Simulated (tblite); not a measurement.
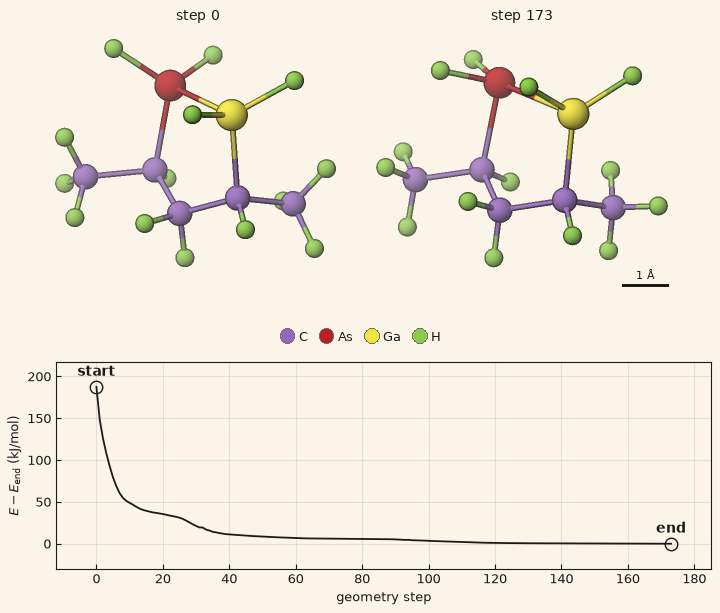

First and last geometry of a relaxation of C5H14AsGa, with the history of the run. A ball-and-stick model, seen at a tilt.

These are results of GFN2-xTB geometry optimisation, gas phase in tblite, not measurements. 

Read the history and describe the run.

Answer. It converged. Over 173 geometry steps the energy falls by 187.6 kJ/mol. The largest move after the best rigid fit is that of an H atom, 1.42 Å. Largest moves by element: H 1.42 Å, Ga 0.41 Å, C 0.38 Å, As 0.14 Å. Near-neighbour distances that change, for instance: As–Ga 2.478 → 2.712 Å, C–C 1.452 → 1.538 Å, As–C 1.944 → 1.994 Å, C–C 1.481 → 1.530 Å. Among the angles between lasting bonds that change: Ga–As–H 108.0° → 165.3°, H–As–H 115.5° → 90.2°, C–As–H 115.3° → 95.7°. Among other motions, torsion angles change about C–C by about 50°, C–C by about 45°, C–C by about 25°. Cost: 2.5 s on 1 thread of Arm Neoverse N1 (shared host).

```tsv
step	E − E(0), kJ/mol
0	0.00
1	-39.14
2	-62.01
3	-79.76
4	-94.88
5	-108.24
6	-118.79
7	-127.12
8	-132.79
9	-136.33
10	-138.69
19	-151.31
27	-159.83
36	-173.95
44	-177.63
53	-179.59
61	-180.89
70	-181.47
79	-181.70
87	-182.02
96	-183.48
104	-184.65
113	-185.83
122	-186.68
130	-187.01
139	-187.14
147	-187.21
156	-187.33
164	-187.52
173	-187.57
```
